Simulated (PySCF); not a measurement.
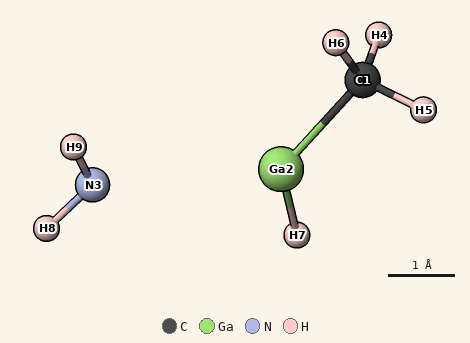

Fig. 1: The structure as given in the input (ball-and-stick view, seen at a tilt; atoms are numbered from 1 in the order of the input). Sticks mark near contacts.

Run report: CH$_{6}$GaN, single-point calculation

CH$_{6}$GaN, computed with revPBE/6-31G*, RKS (PySCF 2.14.0).

A bond length was changed on purpose from its optimised value. The run did not end well.

## Input (run.py)
```python
from pyscf import gto, dft

mol = gto.M(
    atom='''
C      0.351831     2.202022    -4.697411
Ga     1.849439    -0.588347    -2.769135
N     -0.128879    -1.526143     3.017515
H     -0.549379     1.490729    -6.413850
H      1.811645     3.539003    -5.284738
H     -1.060172     3.220207    -3.592488
H      3.936642    -2.458042    -3.722124
H      0.522509    -2.903753     4.153051
H     -1.458113    -0.474888     3.878096
''',
    verbose=3,
    spin=0,
    basis='6-31g*',
    charge=0,
    unit='bohr',
    max_memory=1860,
)

mf = dft.RKS(mol)
mf.xc = 'revpbe'
mf.grids.level = 5
mf.conv_tol = 1e-10
mf.kernel()
if not mf.converged:
    mf = mf.newton().run(mf.mo_coeff, mf.mo_occ)

etot = mf.e_tot
print(f'total energy: {etot:.8f} hartree')
```

Machine: 1 thread of Intel Xeon @ 2.70GHz, 189 GiB of memory available, shared host.

Launch command:
```bash
OMP_NUM_THREADS=1 python run.py
```

## Output
```
SCF not converged.
SCF energy = -2020.58265438979
```

## Outcome

```json
{"quantity": "outcome", "value": "stopped at the time limit"}
{"quantity": "basis functions", "value": "72"}
{"quantity": "wall time", "value": "2.5 min"}
{"quantity": "peak memory", "value": "0.48 GiB"}
```

## What went wrong

The run was cut off by its time limit, so the output is incomplete.
